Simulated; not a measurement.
# TaRh2: what a guessed cell relaxes into

Where does this trial cell of TaRh2 go when cell and atoms are let free?

Method: DFT PBE, scalar-relativistic, plane waves, PAW.

**1. The starting structure**

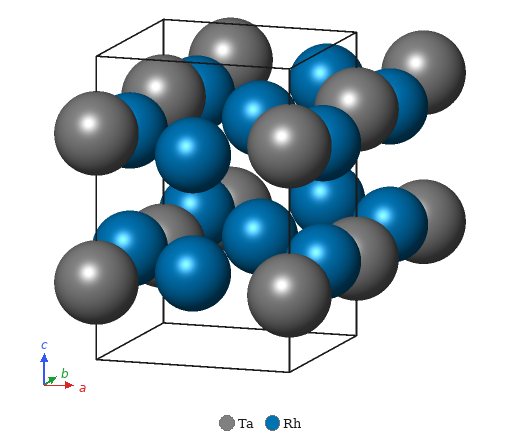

Start, viewed slightly off an axis; tantalum grey, rhodium blue. 1×2×1 cells are drawn. Atoms on the faces are drawn again on the opposite ones.

Coordinates:

```
CELL_PARAMETERS angstrom
4.15529 0.00000 0.00000
0.00000 4.15529 0.00000
0.00000 0.00000 6.28565
ATOMIC_POSITIONS crystal
Ta 0.00000 0.00000 0.25433
Ta 0.00000 0.00000 0.74567
Rh 0.00000 0.50000 0.30505
Rh 0.50000 0.00000 0.30505
Rh 0.00000 0.50000 0.69495
Rh 0.50000 0.00000 0.69495
```

A structure generator made this guess: random cell by space group and Wyckoff sites (P4/mmm, No. 123). Its size is a rough estimate.

**2. The guess as it stands, on a coarse mesh**

input.yaml reads:

```yaml
crystal:
  lattice:
    - [4.15528657, 0.0, 0.0]
    - [0.0, 4.15528657, 0.0]
    - [0.0, 0.0, 6.28564688]
  atoms:
    - { symbol: Ta, position: [0.0, 0.0, 0.25432553] }
    - { symbol: Ta, position: [0.0, 0.0, 0.74567447] }
    - { symbol: Rh, position: [0.0, 0.5, 0.30504702] }
    - { symbol: Rh, position: [0.5, 0.0, 0.30504702] }
    - { symbol: Rh, position: [0.0, 0.5, 0.69495298] }
    - { symbol: Rh, position: [0.5, 0.0, 0.69495298] }
basis:
  ecutwfc: 420
kpoints:
  mp_grid: { grid: [4, 4, 4] }
hamiltonian:
  xc: pbe
scf:
  occupations: { method: gaussian, width: 0.1 }
  lower_state_search: "off"
output:
  forces: true
  stress: true
  eigenvalues: true
```

Command:

```console
$ dft run input.yaml --threads 1 --pin off --max-ram 2560MiB --backend cpu --events-out ev --progress --plain --runs-dir out
```

The program printed (excerpt; [...] marks lines left out):

```text
Warning: RAYON_NUM_THREADS=1 ignored (pool sized by the plan → 1); use --threads N
[...]
Pseudopotentials: kind: paw
Pseudopotential: Ta, paw, valence charge 13, recommended cutoff 420 eV (normal), Ta.paw
Pseudopotential: Rh, paw, valence charge 17, recommended cutoff 420 eV (normal), Rh.paw
Functional definition: PBE
[...]
Crystal: 6 atoms, lattice volume = 108.531 Å³
Basis set: ecut = 420 eV, 2133 PW (Γ), exchange–correlation on 60×60×90 points (8 copies of the dense FFT grid, shifted against one another)
Bands: 57, of which v1, the nominal top of the filled ones, is band 47 counted from 1 (46 counted from 0)
Symmetry: 16 space group operations
Space group: P4/mmm (ITA 123), of the structure as read, at distance tolerance 4.8e-5 Å
[...]
SCF converged after 8 iterations
Free energy (F): -45461.333838 eV
[...]
E sigma→0 (E₀):  -45461.325658 eV
Entropy (-TS):   -0.016360 eV (-2.727 meV/atom)
Fermi energy:    16.869002 eV
[...]
--- Forces (eV/Å), atoms counted from 1 ---
  atom   1  Ta     0.00000000     0.00000000    -5.92039709
  atom   2  Ta     0.00000000     0.00000000     5.92039709
  atom   3  Rh     0.00000000     0.00000000     0.03037967
  atom   4  Rh     0.00000000     0.00000000     0.03037967
  atom   5  Rh     0.00000000     0.00000000    -0.03037967
  atom   6  Rh     0.00000000     0.00000000    -0.03037967
[...]
--- Stress (GPa, compression-positive) ---
       94.402319       0.000000       0.000000
        0.000000      94.402319       0.000000
        0.000000       0.000000      14.673732
  P = ⅓ Tr σ = 67.8261 GPa (678.261 kbar)
--- Band table (eV; the first three rows and the last of 18) ---
[...]
```

Run time: 6.9 s. Hardware: 1 thread of Arm Neoverse V1, shared host; peak memory 0.39 GiB.

From the probe: pressure 67.8 GPa, largest force 5.92 eV/Å, gap on this mesh none (metal). A guess like this is first relaxed loosely on the coarse mesh.

[end of part 1 of 3]
